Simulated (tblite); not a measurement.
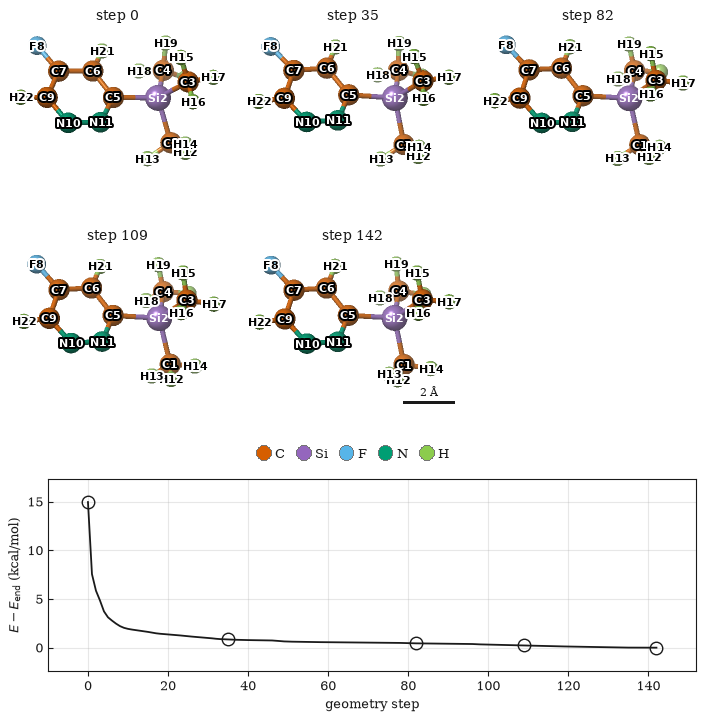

Frames of a relaxation of C$_{7}$H$_{11}$FN$_{2}$Si, marked on the history of the run. The picture is a ball-and-stick view, seen from a free direction.

Method: tblite 0.8.0, GFN2-xTB geometry optimisation, gas phase. 

> Describe the path.

Over 142 geometry steps the energy falls by 15.0 kcal/mol. An H atom moves most after the best rigid fit: 0.94 Å. Largest moves by element: H 0.94 Å, F 0.32 Å, C 0.17 Å, N 0.16 Å, Si 0.09 Å. Some distances before and after: C–Si 1.843 → 1.911 Å, C–H 1.138 → 1.086 Å, N–N 1.335 → 1.297 Å, C–Si 1.873 → 1.909 Å. Bond angles that change, for instance: H–C–H 114.4° → 107.4°, Si–C–N 121.9° → 115.1°, Si–C–C 118.1° → 124.0°. Among other motions, torsion angles change about C–Si by about 50°. The run took 2.3 s on 1 thread of Arm Neoverse N1 (shared host). From step 0 to 35: an H atom moves most (0.30 Å), energy −14.1 kcal/mol. From step 35 to 82: an H atom moves most (0.36 Å), energy −0.40 kcal/mol. From step 82 to 109: an H atom moves most (0.39 Å), energy −0.22 kcal/mol. From step 109 to 142: an H atom moves most (0.33 Å), energy −0.23 kcal/mol.
